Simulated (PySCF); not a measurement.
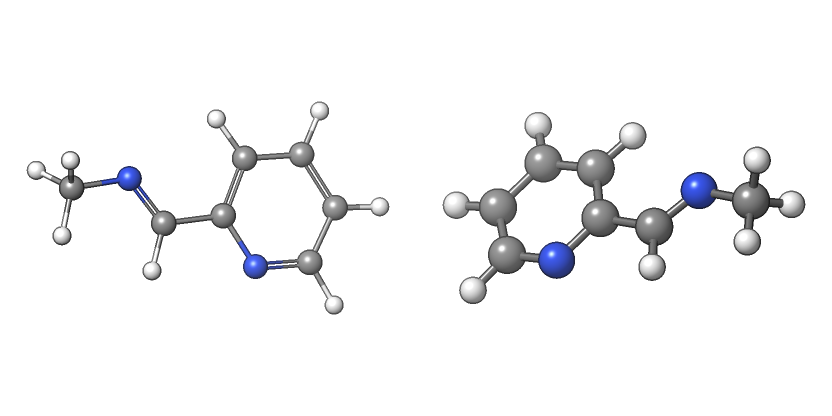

The same structure drawn twice, from different directions. Colours: carbon grey, nitrogen blue, hydrogen white.

Computed geometry: GFN2-xTB optimisation. No frequency run is at hand to confirm it as a minimum.

**Which formula does it have?**

C₇H₈N₂, 17 atoms: 7 carbon, 8 hydrogen and 2 nitrogen.

**Count the bonded pairs by element.**

8 C–H, 5 C–C, 4 C–N.

**Does it have rings?**

Independent rings (smallest set): 1 of 6 members, 1 of them aromatic.

More results for the same structure follow; atom numbers are the same in all pictures, views and colours differ.

## Dipole moment

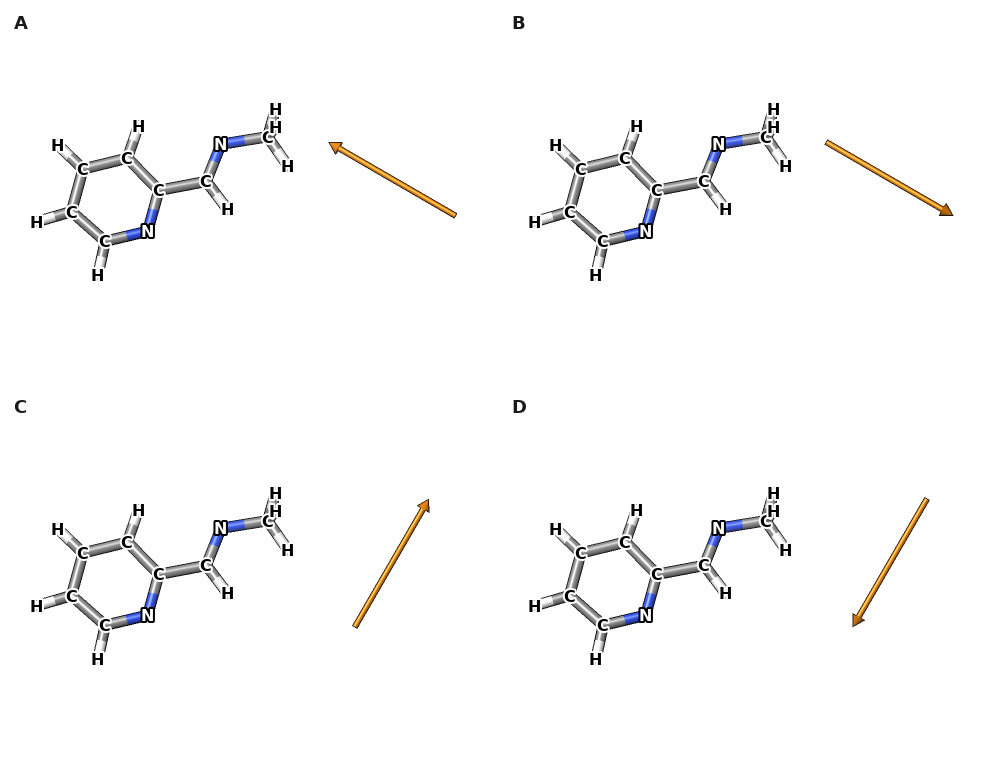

The same molecule four times, each with an arrow. No frequency run is at hand to confirm it as a minimum. Properties computed with PBE0/def2-SVPD, gas phase (PySCF 2.14.0).

**Which arrow points along the dipole moment, from the negative to the positive end?**

A. The dipole moment is 1.01 D.

## Polarisability

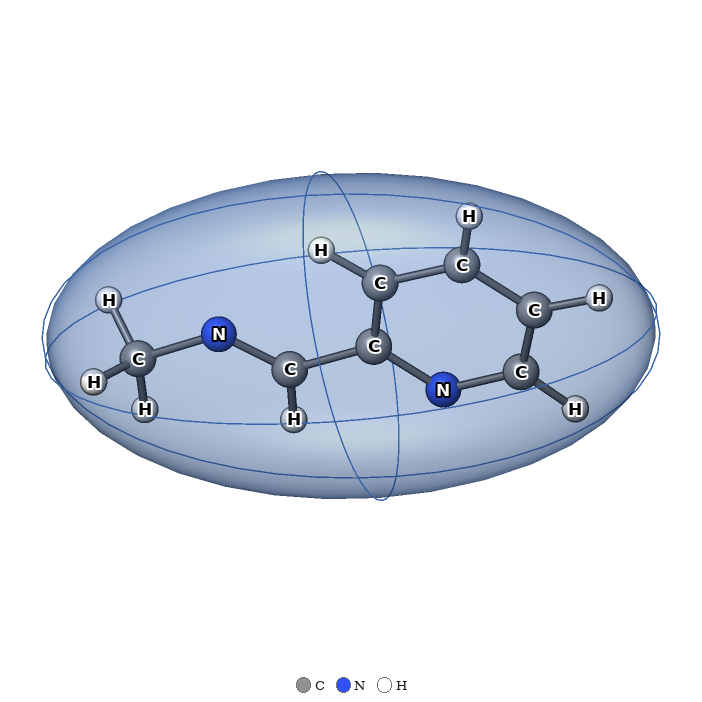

The ellipsoid shows the static dipole polarisability: its half-axes are proportional to the principal values. No frequency run is at hand to confirm it as a minimum. Level of theory: PBE0/def2-SVPD (PySCF 2.14.0).

**How large and how anisotropic is the polarisability?**

Principal values 57.2, 94.8, 149.8 bohr³; mean 100.6 bohr³ (14.90 Å³); anisotropy 80.7 bohr³, so the longest axis is 2.62 times the shortest.

## Excitation

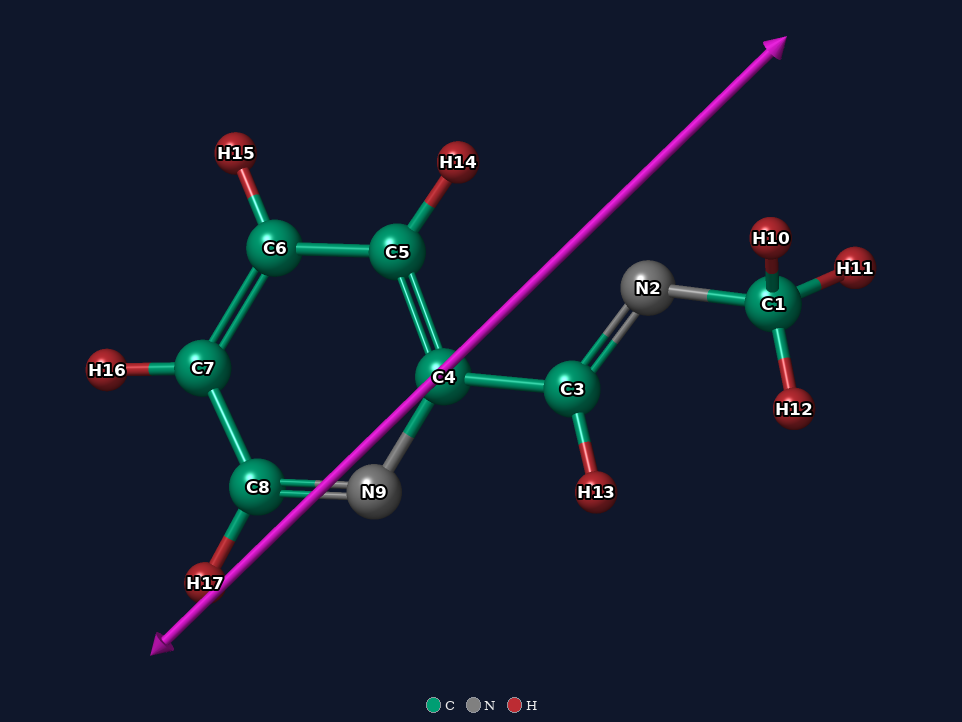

The double arrow shows the direction of the transition dipole to excited singlet state 7 (its length means nothing). No frequency run is at hand to confirm it as a minimum. Method: TDDFT PBE0/def2-SVPD, vertical, gas phase, core orbitals frozen in the response (PySCF 2.14.0).

**Where does the transition lie, and how strong is it?**

6.43 eV (193 nm), oscillator strength 0.31, mainly HOMO−3 → LUMO (weight 0.59); transition dipole 3.54 D.

Cost: the TDDFT PBE0/def2-SVPD run behind this (17 atoms in its input) took 53 s of wall time on one thread (processor not recorded).
